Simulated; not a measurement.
# BClH2: molecular dynamics

Aim: follow the molecule's vibrations and see whether its bonds hold. The start is relaxed first. Runs: 250 steps of 1 fs under a Nosé-Hoover thermostat at 400 K; 250 steps of 0.25 fs at constant energy (fourth-order Milne integrator), with velocities drawn for 1000 K. SMILES of the start: BCl.

Method: RKS CAM-B3LYP-D4/6-31G*.

### 1 The system as given

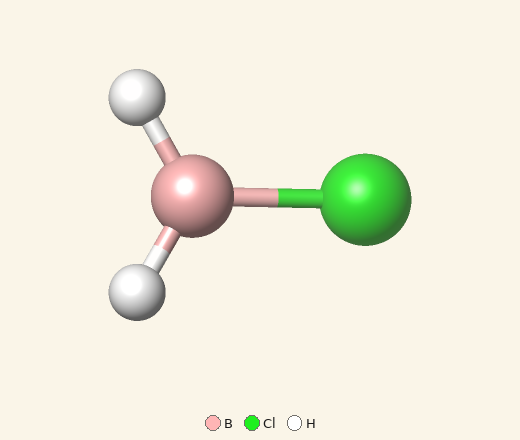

Start, viewed from a chosen angle; boron pink, chlorine green, hydrogen white.

Coordinates:

```xyz
4

B     0.0000    0.0000    0.0000
Cl    0.0000    0.0000    1.8600
H     1.0305    0.0000   -0.5950
H    -1.0305    0.0000   -0.5950
```

### 2 Relaxing the start

input.yaml reads:

```yaml
crystal:
  periodic: [false, false, false]
  atoms:
    - { symbol: B, position_ang: [0.0, 0.0, 0.0] }
    - { symbol: Cl, position_ang: [0.0, 0.0, 1.86] }
    - { symbol: H, position_ang: [1.0305, 0.0, -0.595] }
    - { symbol: H, position_ang: [-1.0305, 0.0, -0.595] }
basis:
  gaussian: { orbitals: "6-31G*" }
hamiltonian:
  xc: cam_b3lyp
  dispersion: d4
relax:
  f_tol: 0.02
  max_steps: 40
```

On the command line:

```sh
$ dft run input.yaml --threads 1 --pin off --max-ram 2048MiB --backend cpu --events-out ev --progress --plain --runs-dir out
```

The program printed, shortened:

```text
Warning: RAYON_NUM_THREADS=1 ignored (pool sized by the plan → 1); use --threads N
[...]
Functional definition: CAM-B3LYP
[...]
419 factors; integrals over basis functions are off by at most 5.0e-4 eV
136 factors; integrals over basis functions are off by at most 2.8e-6 eV
[...]
mean field -13231.11208492 eV, -486.2344007508 hartree, gradient 4.1e-5 eV, S^2 0.000000; 0 other end points of the search recorded, 0 dependent functions left out
[...]
reference -13231.11217002 eV, -486.2344038782 hartree; 12, 12 occupied and 26, 26 virtual orbitals, 419 factors
relax step   1: F+E_penalty+E_count = -13231.14486640 eV  Δ(F+E_penalty+E_count) = +0.000e0 eV  max|allowed force component| = 2.293e0 eV/Å  Δτ_max = 0.0000 Å  (23 SCF iters, accepted)
[...]
relax step   4: F+E_penalty+E_count = -13231.30629768 eV  Δ(F+E_penalty+E_count) = -1.023e-3 eV  max|allowed force component| = 4.582e-2 eV/Å  Δτ_max = 0.0063 Å  (22 SCF iters, accepted)
[...]
relax step   5: F+E_penalty+E_count = -13231.30638675 eV  Δ(F+E_penalty+E_count) = -8.907e-5 eV  max|allowed force component| = 4.726e-3 eV/Å  Δτ_max = 0.0022 Å  (19 SCF iters, accepted)
419 factors; integrals over basis functions are off by at most 5.0e-4 eV
136 factors; integrals over basis functions are off by at most 2.6e-6 eV
mean field -13231.27339193 eV, -486.2403286743 hartree, gradient 5.2e-5 eV, S^2 0.000000; 1 other end points of the search recorded, 0 dependent functions left out
[...]
reference -13231.27347553 eV, -486.2403317463 hartree; 12, 12 occupied and 26, 26 virtual orbitals, 419 factors
Total energy: -13231.30647035 eV, -486.2415442836 hartree
Atom 0 at    -0.000000    -0.000000     0.012111 Å, force    -0.000000     0.000000    -0.004726 eV/Å
Atom 1 at    -0.000000     0.000000     1.754773 Å, force     0.000000    -0.000000     0.001528 eV/Å
Atom 2 at     1.048073     0.000000    -0.548442 Å, force    -0.003185    -0.000000     0.001599 eV/Å
Atom 3 at    -1.048073     0.000000    -0.548442 Å, force     0.003185    -0.000000     0.001599 eV/Å
Dipole moment:    -0.000000     0.000000    -0.165333 e Å
```

Run time: 8 s. Hardware: 1 thread of Arm Neoverse N1, shared host; peak memory 0.099 GiB.

The steps of the relaxation:

```
step  energy from step 1 (eV)  largest force component (eV/Å)
   1                   0.0000                          2.2932
   2                  -0.1315                          1.0832
   3                  -0.1604                          0.1022
   4                  -0.1614                          0.0458
   5                  -0.1615                          0.0047
```

Step 1 is the start.

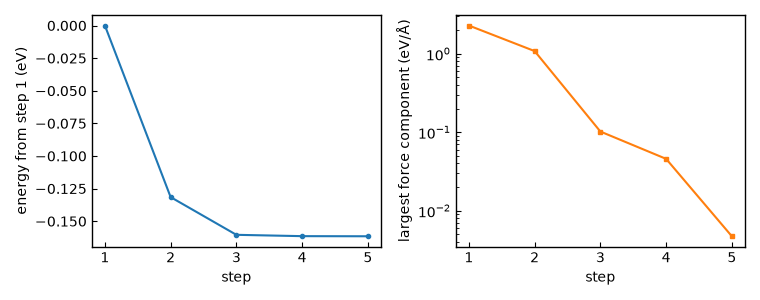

How energy and force went from step to step.

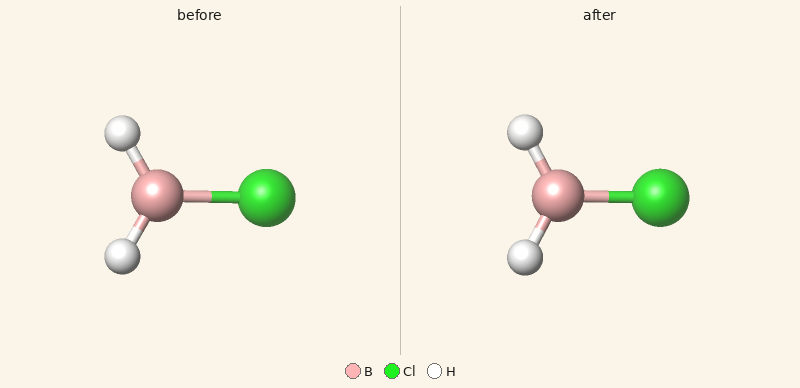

The structure before (left) and after (right), drawn at the same scale.

After: Bond lengths: B1–Cl2 1.743 Å, B1–H3 1.189 Å, B1–H4 1.189 Å. Angles: Cl2–B1–H3 118.1°, Cl2–B1–H4 118.1°, H3–B1–H4 123.7°.

### 3 Run 1

250 steps of 1 fs under a Nosé-Hoover thermostat at 400 K, from the relaxed start.

input.yaml reads:

```yaml
crystal:
  periodic: [false, false, false]
  atoms:
    - { symbol: B, position_ang: [0.0, 0.0, 0.012111] }
    - { symbol: Cl, position_ang: [0.0, 0.0, 1.754773] }
    - { symbol: H, position_ang: [1.048073, 0.0, -0.548442] }
    - { symbol: H, position_ang: [-1.048073, 0.0, -0.548442] }
basis:
  gaussian: { orbitals: "6-31G*" }
hamiltonian:
  xc: cam_b3lyp
  dispersion: d4
md:
  timestep: 1.0
  n_steps: 250
  ensemble: nvt_nose_hoover
  temperature: 400.0
  initial_velocities: maxwell_boltzmann
  seed: 528538
  nose_hoover: { tau: 100.0, chain_length: 5 }
```

On the command line:

```sh
$ dft run input.yaml --threads 1 --pin off --max-ram 2048MiB --backend cpu --events-out ev --progress --plain --runs-dir out
```

The program printed, shortened:

```text
Warning: RAYON_NUM_THREADS=1 ignored (pool sized by the plan → 1); use --threads N
[...]
[... 1 set-up line as earlier in the session ...]
[...]
419 factors; integrals over basis functions are off by at most 5.0e-4 eV
136 factors; integrals over basis functions are off by at most 2.6e-6 eV
[...]
mean field -13231.27339193 eV, -486.2403286742 hartree, gradient 1.4e-5 eV, S^2 0.000000; 0 other end points of the search recorded, 0 dependent functions left out
[...]
reference -13231.27347552 eV, -486.2403317461 hartree; 12, 12 occupied and 26, 26 virtual orbitals, 419 factors
md step     0: t =     0.00 fs  T =   400.0 K  F+E_penalty+E_count = -13231.30638675 eV  E_kin = 0.103408 eV  conserved = -13231.20297875 eV  (23 SCF iters)
[...]
md step    17: t =    17.00 fs  T =   336.2 K  F+E_penalty+E_count = -13231.28863354 eV  E_kin = 0.086924 eV  conserved = -13231.20241043 eV  (24 SCF iters, 3 dispersion substeps)
[...]
md step    34: t =    34.00 fs  T =   169.5 K  F+E_penalty+E_count = -13231.24106147 eV  E_kin = 0.043814 eV  conserved = -13231.20000036 eV  (24 SCF iters, 3 dispersion substeps)
[...]
md step    51: t =    51.00 fs  T =   166.0 K  F+E_penalty+E_count = -13231.23573330 eV  E_kin = 0.042904 eV  conserved = -13231.19961339 eV  (24 SCF iters, 3 dispersion substeps)
[...]
md step    68: t =    68.00 fs  T =   195.6 K  F+E_penalty+E_count = -13231.23806930 eV  E_kin = 0.050564 eV  conserved = -13231.20075961 eV  (24 SCF iters, 3 dispersion substeps)
md step    69: t =    69.00 fs  T =   187.0 K  F+E_penalty+E_count = -13231.23536083 eV  E_kin = 0.048332 eV  conserved = -13231.20066217 eV  (24 SCF iters, 3 dispersion substeps)
```

### 4 The output, continued: dynamics from the start

Output, continued, shortened:

```text
md step    70: t =    70.00 fs  T =   172.1 K  F+E_penalty+E_count = -13231.23067797 eV  E_kin = 0.044487 eV  conserved = -13231.20018668 eV  (24 SCF iters, 3 dispersion substeps)
[...]
md step    92: t =    92.00 fs  T =   328.8 K  F+E_penalty+E_count = -13231.25931565 eV  E_kin = 0.084998 eV  conserved = -13231.20097072 eV  (24 SCF iters, 3 dispersion substeps)
[...]
md step   114: t =   114.00 fs  T =   282.5 K  F+E_penalty+E_count = -13231.22523561 eV  E_kin = 0.073033 eV  conserved = -13231.19862279 eV  (24 SCF iters, 3 dispersion substeps)
[...]
md step   136: t =   136.00 fs  T =   516.3 K  F+E_penalty+E_count = -13231.26176284 eV  E_kin = 0.133474 eV  conserved = -13231.20217134 eV  (24 SCF iters, 3 dispersion substeps)
[...]
md step   158: t =   158.00 fs  T =   171.1 K  F+E_penalty+E_count = -13231.13325374 eV  E_kin = 0.044228 eV  conserved = -13231.19581188 eV  (25 SCF iters, 3 dispersion substeps)
md step   159: t =   159.00 fs  T =   296.5 K  F+E_penalty+E_count = -13231.16612064 eV  E_kin = 0.076655 eV  conserved = -13231.19718577 eV  (24 SCF iters, 3 dispersion substeps)
```

### 5 The log goes on: dynamics from the start

The log, continued, shortened:

```text
md step   160: t =   160.00 fs  T =   485.7 K  F+E_penalty+E_count = -13231.21616455 eV  E_kin = 0.125568 eV  conserved = -13231.19987226 eV  (24 SCF iters, 3 dispersion substeps)
[...]
md step   179: t =   179.00 fs  T =   565.7 K  F+E_penalty+E_count = -13231.20655222 eV  E_kin = 0.146251 eV  conserved = -13231.20010039 eV  (24 SCF iters, 3 dispersion substeps)
[...]
md step   198: t =   198.00 fs  T =   609.4 K  F+E_penalty+E_count = -13231.19507750 eV  E_kin = 0.157533 eV  conserved = -13231.19990040 eV  (24 SCF iters, 3 dispersion substeps)
[...]
md step   217: t =   217.00 fs  T =   539.1 K  F+E_penalty+E_count = -13231.16035565 eV  E_kin = 0.139377 eV  conserved = -13231.19818507 eV  (24 SCF iters, 3 dispersion substeps)
[...]
md step   249: t =   249.00 fs  T =   626.0 K  F+E_penalty+E_count = -13231.17662095 eV  E_kin = 0.161840 eV  conserved = -13231.19969129 eV  (23 SCF iters, 3 dispersion substeps)
[...]
md step   250: t =   250.00 fs  T =   566.5 K  F+E_penalty+E_count = -13231.16178524 eV  E_kin = 0.146453 eV  conserved = -13231.20023974 eV  (22 SCF iters, 3 dispersion substeps)
Total energy: -13231.16186719 eV, -486.2362302157 hartree
Atom 0 at    -0.031702     0.005798     0.034748 Å, force     0.728417    -0.190766     0.396438 eV/Å
Atom 1 at     0.008193    -0.000435     1.743150 Å, force    -0.562785     0.054233     1.193360 eV/Å
Atom 2 at     1.051021    -0.005185    -0.350453 Å, force     0.839897     0.083868    -1.098493 eV/Å
Atom 3 at    -0.999173    -0.041675    -0.580409 Å, force    -1.005529     0.052665    -0.491304 eV/Å
Dipole moment:    -0.019242     0.008142    -0.158512 e Å
```

It took 5.1 min on 1 thread of Arm Neoverse N1, shared host; peak memory 0.082 GiB.

### 6 Frames and traces

The trajectory, every 18 steps (energies from step 0):

| time (fs) | T (K) | potential energy change (meV/atom) | conserved energy change (meV/atom) |
| --- | --- | --- | --- |
| 0.0 | 400 | 0.0 | 0.00 |
| 18.0 | 350 | 3.6 | 0.17 |
| 36.0 | 333 | 5.4 | 0.23 |
| 54.0 | 331 | 6.8 | 0.34 |
| 72.0 | 201 | 17.2 | 0.69 |
| 90.0 | 228 | 18.3 | 0.86 |
| 108.0 | 169 | 26.0 | 1.08 |
| 126.0 | 205 | 28.7 | 1.19 |
| 144.0 | 272 | 30.9 | 1.33 |
| 162.0 | 494 | 22.8 | 0.53 |
| 180.0 | 482 | 31.3 | 1.23 |
| 198.0 | 609 | 27.8 | 0.77 |
| 216.0 | 496 | 39.5 | 1.54 |
| 234.0 | 304 | 53.8 | 1.87 |
| 250.0 | 567 | 36.2 | 0.68 |

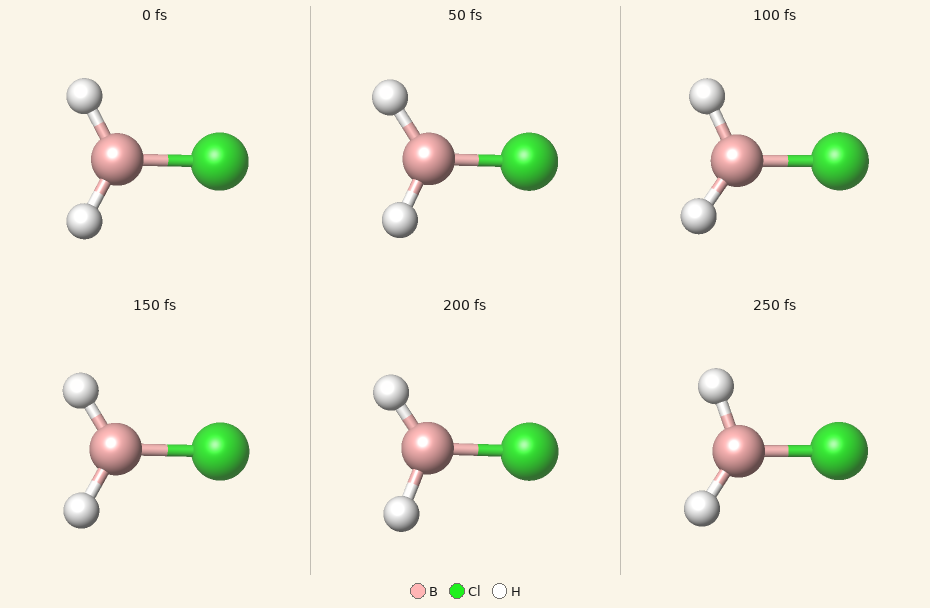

Six frames of the run, seen from a chosen angle. Sticks join atoms within a bonding distance in each frame.

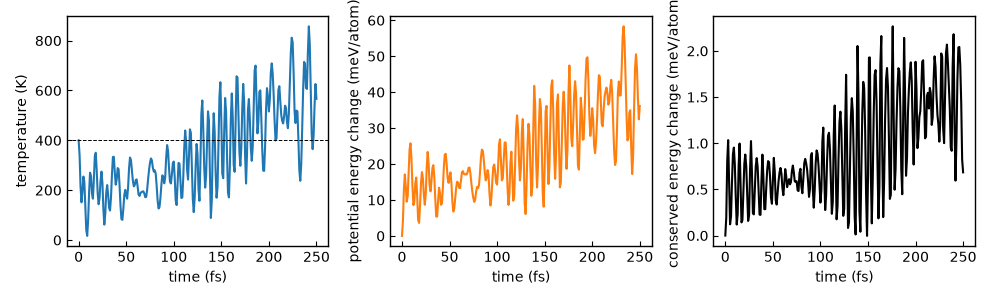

Time series of the run, each on its own scale. The dashed line is the set temperature.

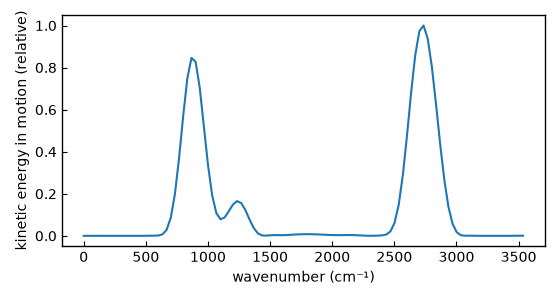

Power spectrum of the mass-weighted velocities; a run of 250 fs resolves no finer than about 270 cm⁻¹.

Maxima of the velocity power spectrum (cm⁻¹, relative height; resolution about 270 cm⁻¹): 870 (85), 2740 (100).

(Part 1 of 2 ends here.)
